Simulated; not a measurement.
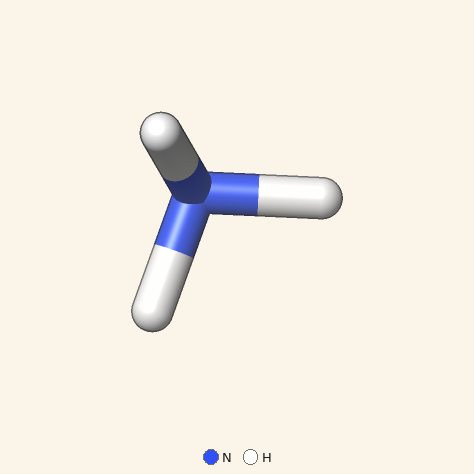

The computed structure is the end point of a PBE0-D4/def2-TZVP optimisation. Method: RKS PBE0-D4/def2-TZVP.

What does the calculation give?

The species is NH3.
- dipole moment: 1.69 D
- harmonic zero-point energy: 90.5 kJ/mol

The PBE0-D4/def2-TZVP vibrational analysis behind this (4 atoms in its input) took 1.6 s of wall time on 4 threads of Arm Neoverse V1. The host was shared, so the time is rough. The program was a development build.
